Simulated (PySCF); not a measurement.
C₃H₆ClF, SMILES `CC(C)(F)Cl`.

Computed with PySCF, HF/def2-TZVP, geometry: GFN2-xTB. No frequency check shows the geometry to be a minimum. GFN2-xTB bond lengths at metals and heavier atoms can be off by up to 0.1 Å and shapes distorted, which carries into these values.

Geometry (Å), atoms numbered from 1:

```
C1       0.8941    1.2724   -0.5752
C2       0.3478    0.0000    0.0420
C3       0.8929   -1.2737   -0.5737
F4       0.6307    0.0009    1.3849
Cl5     -1.4506    0.0003   -0.0883
H6       1.9764    1.2888   -0.4636
H7       0.6371    1.3127   -1.6291
H8       0.4762    2.1403   -0.0710
H9       0.6360   -1.3151   -1.6276
H10      1.9753   -1.2910   -0.4621
H11      0.4743   -2.1407   -0.0685
```

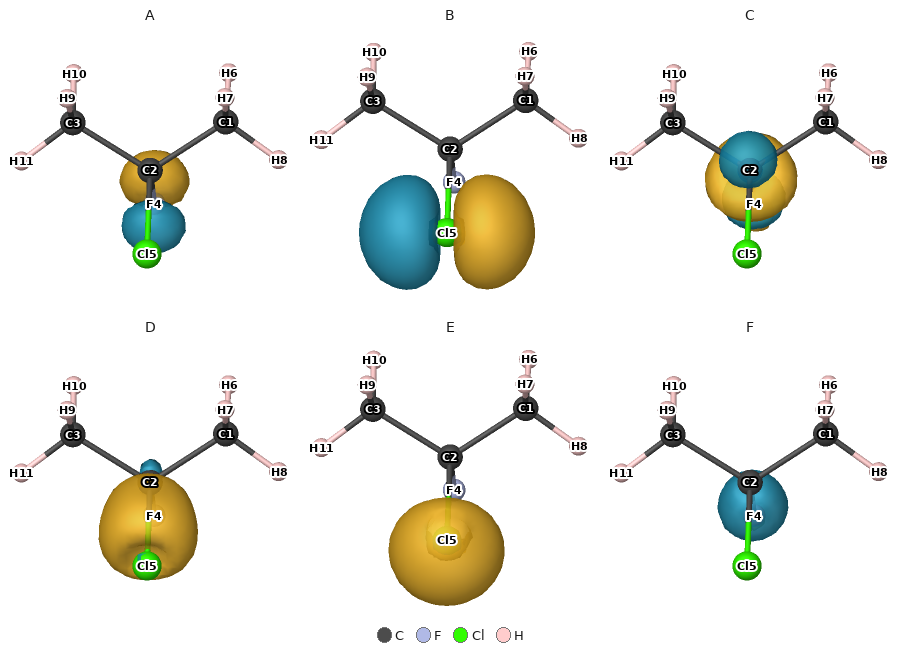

Intrinsic bond orbitals (IBO), occupied and valence-virtual; each surface holds about 70 % of the orbital's density. Energies are diagonal elements of the Fock matrix.

### What does each orbital represent in a Lewis picture?

By panel:
- A: lone pair on F4 (p-type) (F4 98 %; −18.0 eV)
- B: lone pair on Cl5 (p-type) (Cl5 99 %; −12.5 eV)
- C: σ* orbital C2–F4, mostly on C2 (C2 69 %, F4 28 %; 13.4 eV)
- D: σ bond Cl5–C2 (Cl5 59 %, C2 40 %; −20.8 eV)
- E: lone pair on Cl5 (s-type) (Cl5 100 %; −25.3 eV)
- F: σ bond F4–C2 (F4 71 %, C2 28 %; −30.9 eV)

### How do all the valence pairs divide up?

16 pairs: 10 σ bonds and 6 lone pairs.

Cost of the run: 5.5 s on 1 thread of Arm Neoverse V1 (shared host), peak memory 0.41 GiB.
